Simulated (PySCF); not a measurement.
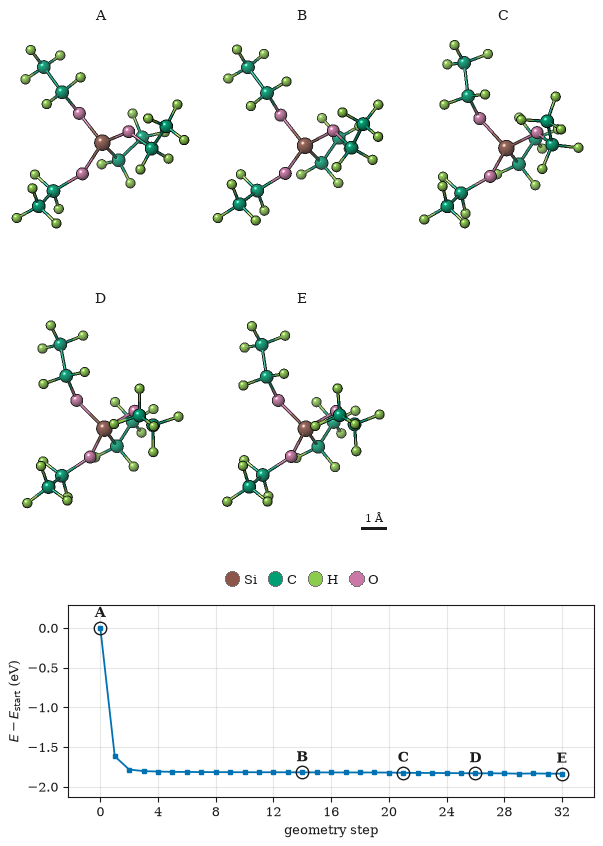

Frames of a relaxation of C8H20O3Si, marked on the history of the run. The picture is a ball-and-stick view, seen at a tilt.

The start comes from GFN2-xTB. Its atoms were then displaced at random by about 0.03 Å.

These are results of PBE0-D3(BJ)/def2-SVP geometry optimisation, gas phase in PySCF 2.14.0, density-fitted response routines, not measurements. 

Q: Describe the path.

A: The atom that moves furthest after the best rigid fit is an H atom (1.84 Å). Largest moves by element: H 1.84 Å, C 1.17 Å, O 0.51 Å, Si 0.23 Å. Among the contacts that change: C–H 0.980 → 1.104 Å, C–C 1.606 → 1.511 Å, O–Si 1.758 → 1.664 Å, C–H 1.189 → 1.101 Å. Bond angles that change, for instance: C–C–H 103.0° → 110.8°, Si–O–C 133.2° → 127.2°, Si–C–H 113.7° → 108.0°. Among other motions, groups turn about C–O by about 80°, C–O by about 40°, O–Si by about 30°. Over 32 geometry steps the energy falls by 1.834 eV. From step 0 to 14: an H atom moves most (0.62 Å), energy −1.817 eV. From step 14 to 21: H atoms move most (1.04 Å), energy −0.006 eV. From step 21 to 26: an H atom moves most (0.92 Å), energy −0.006 eV. From step 26 to 32: an H atom moves most (0.12 Å), energy −0.004 eV.

The PBE0-D3(BJ)/def2-SVP geometry optimisation behind this (32 atoms in its input) took 22 min of wall time on 2 threads of Intel Xeon Platinum 8259CL, with a peak memory of 2.1 GiB. The host was shared, so the time is rough.
